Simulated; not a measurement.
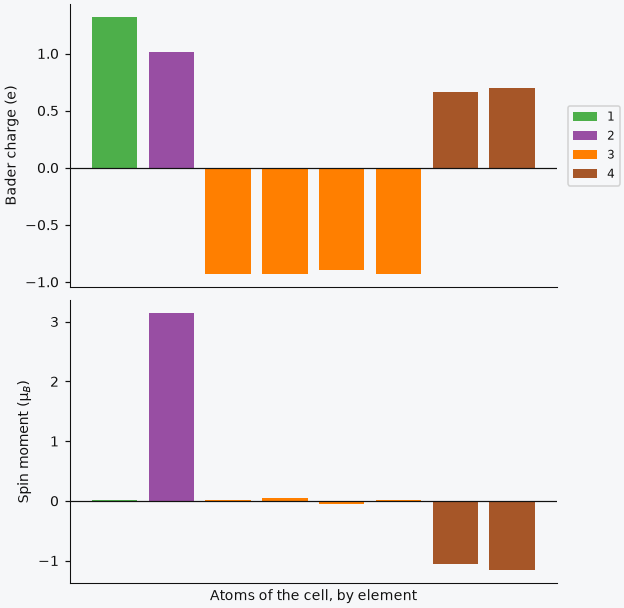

Bader charges of the atoms (positive: electrons lost), with their spin moments below.

System: InFeNi₂S₄, space group P1, 8 atoms in the cell, a cell with substituted atoms.

Method: DFT with r2SCAN, PAW plane waves, spin-polarised, 4×4×4 k mesh, 500 eV cutoff, Methfessel-Paxton smearing of 0.18 eV.

**Which number is which element?**

1 is In; 2 is Fe; 3 is S; 4 is Ni. The Bader charges are In +1.32 e, Fe +1.01 e, Ni +0.68 e and S −0.92 e.

The structure was built from a prototype or by substitution, so it need not be a known phase. The cell is at 9 GPa in this functional.

The run behind this (8 atoms in its input) took 2.6 min (wall time) on 2 threads (processor not recorded). The program was a development build.
